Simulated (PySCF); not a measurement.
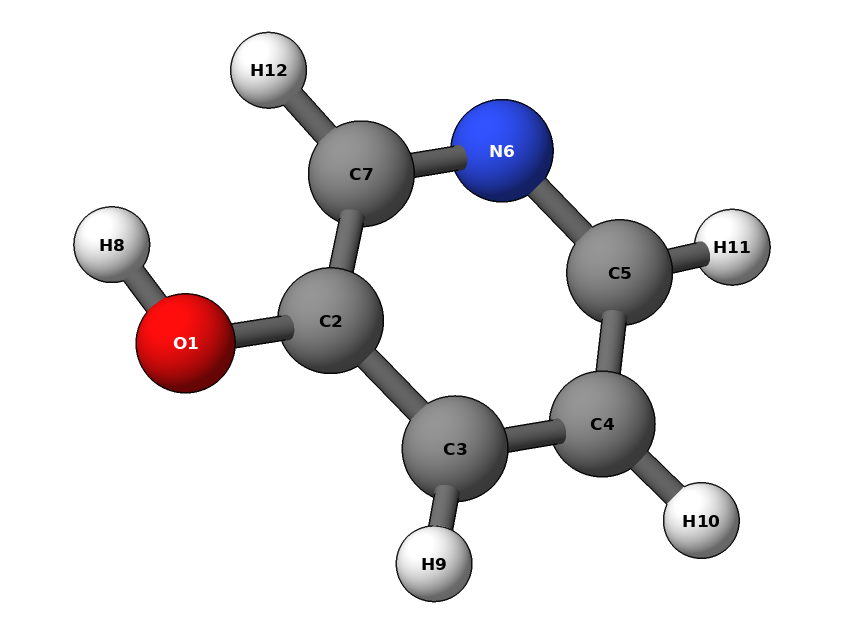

Computed geometry: GFN2-xTB optimisation. No frequency run is at hand to confirm it as a minimum. Method: GIAO PBE0/pcSseg-1 NMR shielding, non-relativistic, gas phase (PySCF 2.14.0). Principal shieldings σ11 ≤ σ22 ≤ σ33, span Ω = σ33 − σ11, skew κ = 3(σiso − σ22)/Ω.

Give the shielding tensors of the N atoms.

| atom | σ11 | σ22 | σ33 | σiso | Ω | κ |
| --- | --- | --- | --- | --- | --- | --- |
| N6 | −414.9 | −174.3 | 298.3 | −97.0 | 713.2 | 0.33 |

Shieldings and span in ppm.

Timing: the PBE0/pcSseg-1 NMR shielding run behind this (12 atoms in its input) took 14 s (wall time) on one thread (processor not recorded).
